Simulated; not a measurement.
# Geometry relaxation, with input and output: Al

- system: Al (1 atom in the cell)
- method: DFT, PBE, PAW with the program's default frozen-core files, scalar-relativistic, no spin polarisation

The structure was built on a prototype by a generator; it need not be a known phase. It belongs to a series of runs on one base structure; here: bulk cell relaxed.

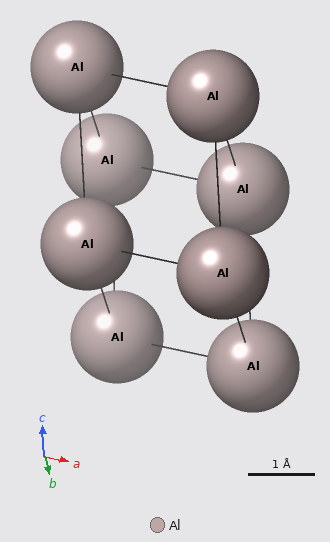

The input geometry (spheres-only view of the cell of the calculation, seen at an oblique angle). An atom can appear more than once, as a periodic image.

**The input**
```yaml
crystal:
  lattice:
    - [-1.603248608, 1.603248608, 1.603248608]
    - [1.603248608, -1.603248608, 1.603248608]
    - [1.603248608, 1.603248608, -1.603248608]
  atoms:
    - { symbol: Al, position: [0.0, 0.0, 0.0] }
kpoints:
  mp_grid: { grid: [19, 19, 19] }
scf:
  occupations: { method: fermi_dirac, width: 0.1 }
hamiltonian:
  xc: pbe
  pseudopotentials: { kind: paw }
output:
  forces: true
  stress: true
  write_density: true
  write_potential: true
  elf: true
  volumetric_format: npy
relax:
  f_tol: 0.005
  max_steps: 40
  cell: {}
```

Hardware: 1 thread of Arm Neoverse V1, 24 GiB of memory available, shared host.

Launch command:
```bash
dft run input.yaml --threads 1 --pin off --max-ram 3584MiB --backend cpu --events-out ev --progress --plain --runs-dir out
```

**Output**
```
Engine: dft, aarch64-unknown-linux-gnu
Pseudopotentials: kind: paw
Pseudopotential: Al, paw, valence charge 3, recommended cutoff 420 eV (normal), Al.paw
Functional definition: PBE
  parameter kappa = 0.804
  parameter beta = 0.06672455060314922
  exchange = pbe_x(kappa = kappa, mu = beta*pi^2/3)
  correlation = pbe_c(beta = beta)
Crystal: 1 atoms, lattice volume = 16.484 Å³
Basis set: ecut = 420 eV, 321 PW (Γ), exchange–correlation on 40×40×40 points (8 copies of the dense FFT grid, shifted against one another)
Bands: 6, of which v1, the nominal top of the filled ones, is band 2 counted from 1 (1 counted from 0)
Symmetry: 48 space group operations
Space group: Im-3m (ITA 229), of the structure as read, at distance tolerance 2.5e-5 Å
k-points: 220 of 6859
Non-local potential: Al, projectors of the file, l = 0: 2, l = 1: 2, l = 2: 1
PAW form: soft (Blöchl's): semilocal exchange-correlation on the pseudo side does not see the compensation charge
PAW one-centre angular grid: Al, 110 points (default); XC on 64 Gauss nodes
Initial density: superposition of atomic densities (neutral atoms: chi_scale 0, normalization atom), corrected by the library's trained network
Initial wavefunctions: pseudopotential atomic-orbital guess
Functional: x = pbe(κ = 0.804, μ = 0.2195149727645171), c = pbe(β = 0.06672455060314922)
SCF iter   1: F=—  HF=-537.411920 eV  |F-HF|=—  |Δ(HF+E_count)|=         —  Δρ=5.81e-4  dr2=3.70e-5  ethr=1.77e-3  ⟨swp⟩=4.6  Hψ=11442  notcnv=0
preconditioner: auto → none  [metal: Δε(μ)=0.019 eV  Ē_g=13.242 eV  σ=0.100 eV  W_gap=0.05  n_scr=0 (ndim 8)  ℏωp=15.8 eV  f_vac=0.000  D(μ)=0.42/eV (n_scr^D=0)]
SCF iter   2: F=—  HF=-537.411928 eV  |F-HF|=—  |Δ(HF+E_count)|=   7.56e-6  Δρ=2.85e-4  dr2=8.63e-6  ethr=1.23e-6  ⟨swp⟩=1.8  Hψ=3308  notcnv=0
iter 3 did not close the SCF: its close was put off for the readings that it lacked (scf_convergence_deferred on its scf_iter line)
SCF iter   3: F=-537.411931 eV  HF=-537.411931 eV  |F-HF|=2.37e-9  |Δ(HF+E_count)|=   3.36e-6  Δρ=1.08e-5  dr2=1.42e-8  ethr=2.88e-7  ⟨swp⟩=2.0  Hψ=1605  notcnv=0
iter 4 did not close the SCF: its close was put off for the readings that it lacked (scf_convergence_deferred on its scf_iter line)
SCF iter   4: F=-537.411931 eV  HF=-537.411931 eV  |F-HF|=7.32e-10  |Δ(HF+E_count)|=   1.97e-9  Δρ=2.66e-6  dr2=3.41e-10  ethr=4.74e-10  ⟨swp⟩=2.0  Hψ=1580  notcnv=0
iter 5 did not close the SCF: its close was put off for the readings that it lacked (scf_convergence_deferred on its scf_iter line)
SCF iter   5: F=-537.411931 eV  HF=-537.411931 eV  |F-HF|=2.96e-12  |Δ(HF+E_count)|=  7.58e-10  Δρ=1.81e-7  dr2=1.61e-12  ethr=1.14e-11  ⟨swp⟩=2.0  Hψ=1606  notcnv=0
SCF iter   6: F=-537.411931 eV  HF=-537.411931 eV  |F-HF|=1.14e-13  |Δ(HF+E_count)|=  3.18e-12  Δρ=4.89e-9  dr2=1.16e-15  ethr=1.00e-12  ⟨swp⟩=2.9  Hψ=3857  notcnv=0
SCF 1 converged in 6 iterations: F = -537.411931 eV  dr2 = 1.16e-15
  greatest PAW one-centre occupation: 0.462 electrons in one spin orbital (limit 2), on the Al atom at site 0 (counted from 0), in its partial waves of l = 0
relax step   1: F+E_penalty+E_count = -537.41193113 eV  Δ(F+E_penalty+E_count) = +0.000e0 eV  max|allowed force component| = 0.000e0 eV/Å  Δτ_max = 0.0000 Å  P = +1.990 GPa  Ω = 16.484 Å³  (6 SCF iters, accepted)
Crystal: 1 atoms, lattice volume = 16.944 Å³
Initial density: handed on by an earlier stage of this run
Initial wavefunctions: those handed on with the density
iter 1 solved again at ethr=2.97e-6 eV; its pass at ethr=3.10e-3 eV (dr2=8.90e-5 eV) is discarded
SCF iter   1: F=—  HF=-537.414581 eV  |F-HF|=—  |Δ(HF+E_count)|=         —  Δρ=7.05e-4  dr2=9.87e-5  ethr=2.97e-6  ⟨swp⟩=2.4  Hψ=13358  notcnv=0
preconditioner: auto → none  [metal: Δε(μ)=0.053 eV  Ē_g=13.006 eV  σ=0.100 eV  W_gap=0.13  n_scr=0 (ndim 8)  ℏωp=15.6 eV  f_vac=0.000  D(μ)=0.42/eV (n_scr^D=0)]
SCF iter   2: F=—  HF=-537.414507 eV  |F-HF|=—  |Δ(HF+E_count)|=   7.42e-5  Δρ=3.38e-4  dr2=2.26e-5  ethr=2.97e-6  ⟨swp⟩=1.0  Hψ=1320  notcnv=0
SCF iter   3: F=-537.414481 eV  HF=-537.414481 eV  |F-HF|=2.09e-9  |Δ(HF+E_count)|=   2.53e-5  Δρ=5.09e-6  dr2=2.54e-9  ethr=3.33e-9  ⟨swp⟩=5.3  Hψ=4850  notcnv=0
SCF 2 converged in 3 iterations: F = -537.414481 eV  dr2 = 2.54e-9
relax step   2: F+E_penalty+E_count = -537.41448134 eV  Δ(F+E_penalty+E_count) = -2.550e-3 eV  max|allowed force component| = 0.000e0 eV/Å  Δτ_max = 0.0000 Å  P = -0.042 GPa  Ω = 16.944 Å³  energy of the carried Pulay correction = -1.768e-4 eV  (3 SCF iters, dr2 threshold 1.00e-7 eV, accepted)
Initial wavefunctions: pseudopotential atomic-orbital guess (no wavefunctions were taken with the density)
iter 1 solved again at ethr=6.07e-10 eV; its pass at ethr=3.10e-3 eV (dr2=1.82e-8 eV) is discarded
SCF iter   1: F=—  HF=-537.414681 eV  |F-HF|=—  |Δ(HF+E_count)|=         —  Δρ=2.47e-5  dr2=1.12e-8  ethr=6.07e-10  ⟨swp⟩=3.2  Hψ=15710  notcnv=0
preconditioner: auto → none  [metal: Δε(μ)=0.052 eV  Ē_g=13.006 eV  σ=0.100 eV  W_gap=0.13  n_scr=0 (ndim 8)  ℏωp=15.6 eV  f_vac=0.000  D(μ)=0.42/eV (n_scr^D=0)]
SCF iter   2: F=—  HF=-537.414688 eV  |F-HF|=—  |Δ(HF+E_count)|=   7.39e-6  Δρ=1.23e-5  dr2=2.68e-9  ethr=3.74e-10  ⟨swp⟩=2.0  Hψ=1649  notcnv=0
SCF iter   3: F=—  HF=-537.414688 eV  |F-HF|=—  |Δ(HF+E_count)|=   2.82e-8  Δρ=6.12e-7  dr2=4.01e-11  ethr=8.93e-11  ⟨swp⟩=2.0  Hψ=1650  notcnv=0
SCF iter   4: F=—  HF=-537.414688 eV  |F-HF|=—  |Δ(HF+E_count)|=  2.07e-11  Δρ=3.60e-7  dr2=1.69e-11  ethr=1.00e-12  ⟨swp⟩=4.1  Hψ=3344  notcnv=0
SCF iter   5: F=-537.414688 eV  HF=-537.414688 eV  |F-HF|=1.14e-13  |Δ(HF+E_count)|=  3.75e-12  Δρ=2.73e-8  dr2=2.47e-14  ethr=1.00e-12  ⟨swp⟩=4.0  Hψ=3018  notcnv=0
SCF 3 converged in 5 iterations: F = -537.414688 eV  dr2 = 2.47e-14
relax step   3: F+E_penalty+E_count = -537.41468828 eV  Δ(F+E_penalty+E_count) = -2.069e-4 eV  max|allowed force component| = 0.000e0 eV/Å  Δτ_max = 0.0000 Å  P = -0.022 GPa  Ω = 16.944 Å³  stress off target by 2.16e-2 GPa  SCF on the basis re-selected at this cell (its energy is not comparable with the rows above)  (5 SCF iters)
```

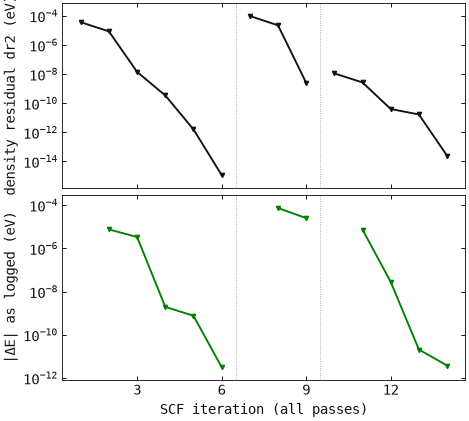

Convergence of the self-consistent field: density residual dr2 and size of the energy change against the SCF iteration. The dotted lines part the SCF passes of the relaxation: geometry steps, rejected trials and re-solves on a re-selected basis. The passes take 6, 3 and 5 iterations.

```
basis re-selected at this cell: Δ(F+E_penalty+E_count) = -2.069e-4 eV, ΔP = +0.020 GPa vs the last step (what re-selecting the basis moved, of the pressure what is left beyond the Pulay correction that the steps carried, after the strain that the cell walked since its last selection, with what the two solves' SCF thresholds leave and, on support functions, any second-order correction that the steps lacked; it is no measure of the basis error at this ecutwfc). This SCF's stress stands 2.16e-2 GPa from its target on what of the cell is left free (relax.cell.stress_tol is 5.00e-2 GPa) and its largest allowed force component is 0.00e0 eV/Å (relax.f_tol is 5.00e-3 eV/Å): within both
SCF converged after 5 iterations
Free energy (F): -537.414688 eV
Harris-Foulkes:  -537.414688 eV  (|F-HF|=1.14e-13)
Internal energy: -537.400868 eV  (E = F + TS)
E sigma→0 (E₀):  -537.407778 eV
Entropy (-TS):   -0.013821 eV (-13.821 meV/atom)
Fermi energy:    7.674458 eV
--- Per-component energies (eV) ---
  E_band       = 10.040916
  E_kinetic    = 22.306204
  E_local      = 9.493423  (includes V_loc(G=0)·N_el)
  E_nonlocal   = 10.470732
  E_hartree    = 0.061092
  E_xc         = -39.558256
  E_vxc        = -28.714459  (∫ρ·V_xc dr)
  E_paw        = -467.302376  (= ΣΔE_a)
  E_vpaw       = -3.637165  (= ΣTr[D̂ρ^β])
  E_aug_tail   = -0.000002  (compensation charges beyond the density's cutoff)
  E_ewald      = -72.871684
  E_smearing   = -0.013821  (= −TS)
  E_closure    = 0.000000  (closes the sum)
  Σ components = -537.414688   (vs F -537.414688, Δ=0.00e0)
--- Forces (eV/Å), atoms counted from 1 ---
  atom   1  Al    -0.00000000     0.00000000     0.00000000
  max |Σ_I F_I| component: 1.64e-32 eV/Å
--- Stress (GPa, compression-positive) ---
       -0.021628       0.000000      -0.000000
       -0.000000      -0.021628      -0.000000
       -0.000000       0.000000      -0.021628
  P = ⅓ Tr σ = -0.0216 GPa (-0.216 kbar)
--- Band table (eV; the first three rows and the last of 220) ---
  k-point 0: bands = ["-3.2715", "20.6673", "20.6673", "20.6673", "21.9907", "21.9907"]
  k-point 1: bands = ["-3.1932", "19.6158", "20.0204", "20.3482", "21.6781", "22.4545"]
  k-point 2: bands = ["-2.9585", "17.6782", "19.0911", "19.6202", "20.9739", "22.0745"]
  k-point 219: bands = ["8.7253", "9.5307", "9.5307", "10.7160", "11.3135", "13.1856"]
--- Relaxed structure (2 steps of the walk, 2 accepted, 1 SCFs on fresh bases) ---
  F+E_penalty+E_count = -537.41468828 eV   max|allowed force component| = 0.000e0 eV/Å   (the final SCF, on the basis selected at the relaxed cell)
  cell:  # Å, volume = 16.9440 Å³
    - [-1.618025756173836, 1.618025756173836, 1.618025756173836]
    - [1.618025756173836, -1.618025756173836, 1.618025756173836]
    - [1.618025756173836, 1.618025756173836, -1.618025756173836]
  atoms:
    - { symbol: Al, position: [0.0, 0.0, 0.0] }
```

**File v_z.tsv**
```
# z_ang	v_es[eV]	v_tot[eV]
# format = dft-planar-average/11
# xc	pbe
# density_cutoff_ev	1680
# datasets	Al=:simpson_from_first_knot:soft
# lattice	-1.618025756	1.618025756	1.618025756
# lattice	1.618025756	-1.618025756	1.618025756
# lattice	1.618025756	1.618025756	-1.618025756
# sites	1
# site	13	0.000000000	0.000000000	0.000000000
0.000000	6.930937e-1	-1.029716e1
0.140125	7.293103e-1	-1.019949e1
0.280250	8.492546e-1	-9.888733e0
0.420375	1.104689e0	-9.318331e0
0.560501	1.602977e0	-8.413190e0
0.700626	2.451619e0	-7.175446e0
0.840751	3.639735e0	-5.778686e0
0.980876	4.963084e0	-4.418739e0
1.121001	6.102747e0	-3.262397e0
1.261126	6.815130e0	-2.516596e0
1.401251	7.044671e0	-2.274504e0
1.541377	6.815130e0	-2.516596e0
1.681502	6.102747e0	-3.262397e0
1.821627	4.963084e0	-4.418739e0
1.961752	3.639735e0	-5.778686e0
2.101877	2.451619e0	-7.175446e0
2.242002	1.602977e0	-8.413190e0
2.382127	1.104689e0	-9.318331e0
2.522253	8.492546e-1	-9.888733e0
2.662378	7.293103e-1	-1.019949e1
```

**Trajectory as extended XYZ (Å, eV, eV/Å), 3 frames, from step=1 to step=3**
```
1
Lattice="-1.6032 1.6032 1.6032 1.6032 -1.6032 1.6032 1.6032 1.6032 -1.6032" Properties=species:S:1:pos:R:3:forces:R:3 step=1 energy=-537.41193 pressure_GPa=1.99
Al    0.0000    0.0000    0.0000    0.0000   0.0000   0.0000
1
Lattice="-1.6180 1.6180 1.6180 1.6180 -1.6180 1.6180 1.6180 1.6180 -1.6180" Properties=species:S:1:pos:R:3:forces:R:3 step=2 energy=-537.41448 pressure_GPa=-0.04
Al    0.0000    0.0000    0.0000    0.0000   0.0000   0.0000
1
Lattice="-1.6180 1.6180 1.6180 1.6180 -1.6180 1.6180 1.6180 1.6180 -1.6180" Properties=species:S:1:pos:R:3:forces:R:3 step=3 energy=-537.41469 pressure_GPa=-0.02
Al    0.0000    0.0000    0.0000    0.0000   0.0000   0.0000
```

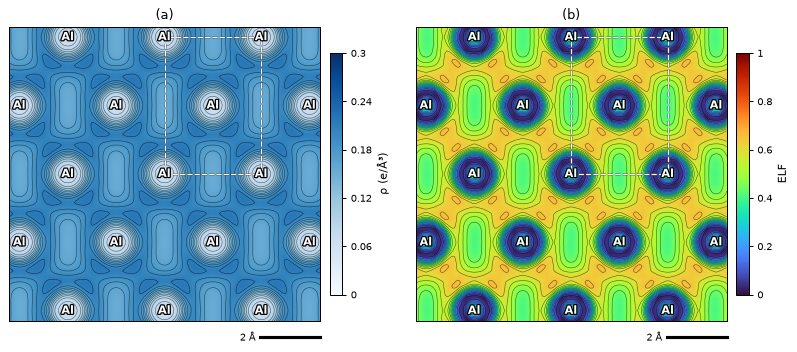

(a) valence electron density; (b) electron localisation function on the (101) plane of the conventional cell. Al–Al (2.80 Å): ρ at the midpoint is about 0.2 e/Å³; the ELF is about 0.65 at the midpoint, as expected for metallic bonding. Away from the nuclei the density in this plane falls to 0.15 e/Å³ at its lowest. In a PAW calculation such maps are meaningful between the atoms, not at the nuclei.

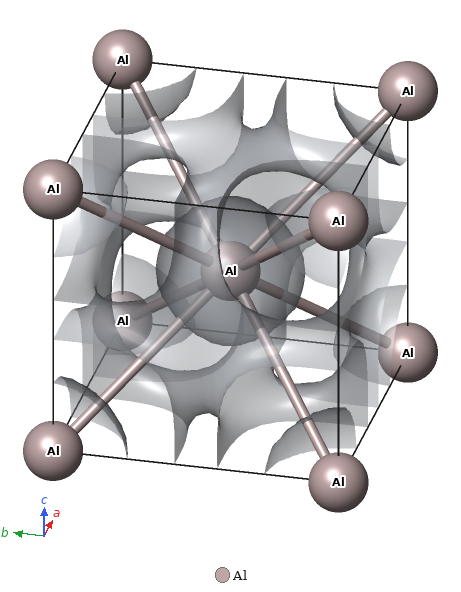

Isosurface of the ELF at 0.45 (grey), seen at an oblique angle. Core shells and regions of very low density are left out. Sticks mark near contacts. The outline is the cell set on symmetry axes. Profiles from the grid: Al–Al (2.80 Å): the ELF peaks at about 0.65 between the atoms.

**Summary**

```tsv
quantity	value
outcome	converged
space group (tolerance 0.01 Å)	Im-3m (229)
electrons treated	3
free energy	−537.4147 eV
Fermi energy	7.674 eV
pressure	−0.02 GPa
final volume	16.94 Å³
largest force (length of the vector) at the end	under 0.001 eV/Å
final cell	a = 2.803 Å, b = 2.803 Å, c = 2.803 Å, α = 109.47°, β = 109.47°, γ = 109.47°
wall time	5.5 s
peak memory	0.29 GiB
```
